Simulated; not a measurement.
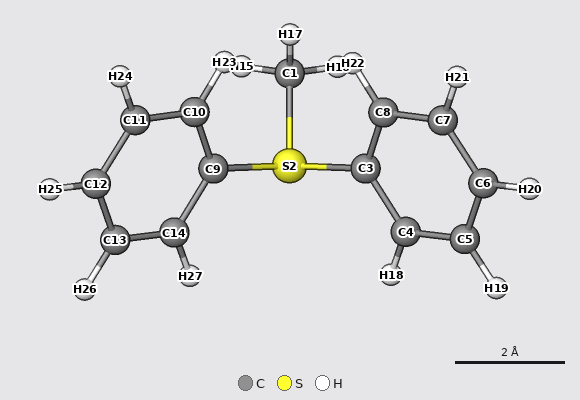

C₁₃H₁₃S (charge +1), before the relaxation. Style: ball-and-stick. Shown at a tilt.

The start comes from GFN2-xTB.

The calculation used an electronic-structure code, RKS PBE0-D4/def2-TZVP.

Input file:
```yaml
crystal:
  periodic: [false, false, false]
  atoms:
    - {symbol: C, position_ang: [-1.313500, 0.325300, 2.358700]}
    - {symbol: S, position_ang: [-1.286970, -0.567500, 0.782670]}
    - {symbol: C, position_ang: [-1.208570, 0.754300, -0.448790]}
    - {symbol: C, position_ang: [-1.960050, 0.537170, -1.594670]}
    - {symbol: C, position_ang: [-1.956710, 1.492070, -2.596830]}
    - {symbol: C, position_ang: [-1.209520, 2.649470, -2.447390]}
    - {symbol: C, position_ang: [-0.462380, 2.852790, -1.298180]}
    - {symbol: C, position_ang: [-0.454490, 1.904100, -0.289000]}
    - {symbol: C, position_ang: [0.382770, -1.257830, 0.712890]}
    - {symbol: C, position_ang: [1.507190, -0.591950, 1.169440]}
    - {symbol: C, position_ang: [2.740380, -1.213330, 1.061360]}
    - {symbol: C, position_ang: [2.843590, -2.477630, 0.503600]}
    - {symbol: C, position_ang: [1.710500, -3.132540, 0.048090]}
    - {symbol: C, position_ang: [0.471720, -2.523790, 0.151860]}
    - {symbol: H, position_ang: [-1.253190, -0.417060, 3.149870]}
    - {symbol: H, position_ang: [-2.265450, 0.845860, 2.416110]}
    - {symbol: H, position_ang: [-0.495520, 1.031130, 2.443280]}
    - {symbol: H, position_ang: [-2.541880, -0.365450, -1.697310]}
    - {symbol: H, position_ang: [-2.539870, 1.330880, -3.489250]}
    - {symbol: H, position_ang: [-1.209470, 3.395600, -3.225910]}
    - {symbol: H, position_ang: [0.118990, 3.753550, -1.180190]}
    - {symbol: H, position_ang: [0.133810, 2.082530, 0.596290]}
    - {symbol: H, position_ang: [1.450340, 0.390500, 1.609250]}
    - {symbol: H, position_ang: [3.621270, -0.703160, 1.417800]}
    - {symbol: H, position_ang: [3.808770, -2.952500, 0.426040]}
    - {symbol: H, position_ang: [1.786510, -4.117080, -0.384930]}
    - {symbol: H, position_ang: [-0.418270, -3.025440, -0.194780]}
basis:
  gaussian: {orbitals: def2-TZVP}
total_charge: 1
hamiltonian: {xc: pbe0, dispersion: d4}
relax: {f_tol: 0.005, max_steps: 150}
```

Where does the relaxation end?

Answer. The atom that moves furthest after the best rigid fit is H22 (1.18 Å). Largest moves by element: H 1.18 Å, C 0.67 Å, S 0.12 Å. Among the contacts that change: S2–C3 1.808 → 1.769 Å, C1–S2 1.812 → 1.788 Å, C1–H17 1.084 → 1.088 Å, C10–H23 1.078 → 1.082 Å. Among the angles between lasting bonds that change: C3–S2–C9 102.3° → 106.1°. Among other motions, torsion angles change about S2–C3 by about 35°. Over 26 accepted moves (28 points after the start) the energy falls by 9.34 kJ/mol. Largest force component: 1.2 eV/Å at the start, 0.0034 eV/Å at the end. The line search rejected the trial steps at points 13, 23 of the run, counted from 0.

History of the run:

| step | E − E(0), kJ/mol | largest force component, eV/Å | note |
| --- | --- | --- | --- |
| 0 | 0.00 | 1.1710 |  |
| 1 | -5.09 | 0.4376 |  |
| 2 | -6.88 | 0.1679 |  |
| 3 | -7.07 | 0.0749 |  |
| 4 | -7.16 | 0.0329 |  |
| 5 | -7.20 | 0.0328 |  |
| 6 | -7.24 | 0.0234 |  |
| 7 | -7.25 | 0.0087 |  |
| 8 | -7.25 | 0.0087 |  |
| 9 | -7.26 | 0.0135 |  |
| 10 | -7.28 | 0.0820 |  |
| 11 | -7.33 | 0.0317 |  |
| 12 | -7.46 | 0.0405 |  |
| 13 | -7.31 | 0.1696 | rejected |
| 14 | -7.69 | 0.0430 |  |
| 15 | -7.87 | 0.0777 |  |
| 16 | -7.96 | 0.1020 |  |
| 17 | -8.17 | 0.0935 |  |
| 18 | -8.52 | 0.0727 |  |
| 19 | -8.66 | 0.1409 |  |
| 20 | -8.90 | 0.0929 |  |
| 21 | -9.10 | 0.0075 |  |
| 22 | -9.20 | 0.0137 |  |
| 23 | -8.99 | 0.1133 | rejected |
| 24 | -9.29 | 0.0232 |  |
| 25 | -9.31 | 0.0211 |  |
| 26 | -9.33 | 0.0114 |  |
| 27 | -9.33 | 0.0118 |  |
| 28 | -9.34 | 0.0034 |  |

The structure at the end:

```xyz
27

C    -1.3982    0.3264    2.2179
S    -1.1996   -0.5935    0.6974
C    -1.1869    0.6660   -0.5443
C    -2.3287    0.7542   -1.3291
C    -2.3905    1.7410   -2.3007
C    -1.3212    2.6049   -2.4791
C    -0.1806    2.4921   -1.6924
C    -0.1035    1.5173   -0.7144
C     0.4424   -1.2390    0.7557
C     1.4348   -0.7201    1.5760
C     2.6946   -1.2950    1.5364
C     2.9504   -2.3616    0.6864
C     1.9466   -2.8712   -0.1249
C     0.6791   -2.3167   -0.0896
H    -1.2874   -0.3720    3.0475
H    -2.4132    0.7226    2.1962
H    -0.6803    1.1418    2.2773
H    -3.1525    0.0640   -1.1880
H    -3.2731    1.8269   -2.9222
H    -1.3705    3.3702   -3.2443
H     0.6549    3.1638   -1.8464
H     0.7913    1.4111   -0.1130
H     1.2449    0.1075    2.2468
H     3.4780   -0.9070    2.1756
H     3.9387   -2.8047    0.6630
H     2.1458   -3.7105   -0.7795
H    -0.1153   -2.7185   -0.7082
```

After the run, drawn alike:

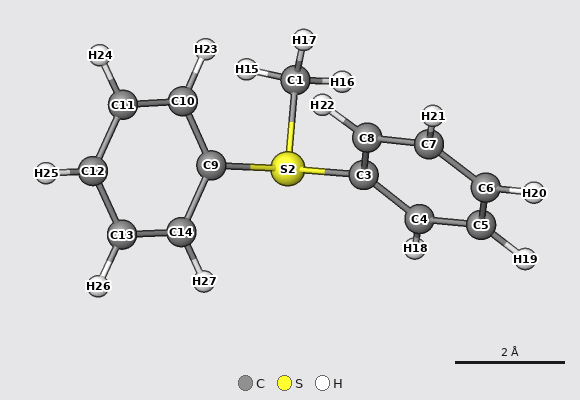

Run time: the PBE0-D4/def2-TZVP relaxation behind this (27 atoms in its input) took 42 s on one NVIDIA H100 GPU, with 11 threads (processor not recorded). The program was a development build.
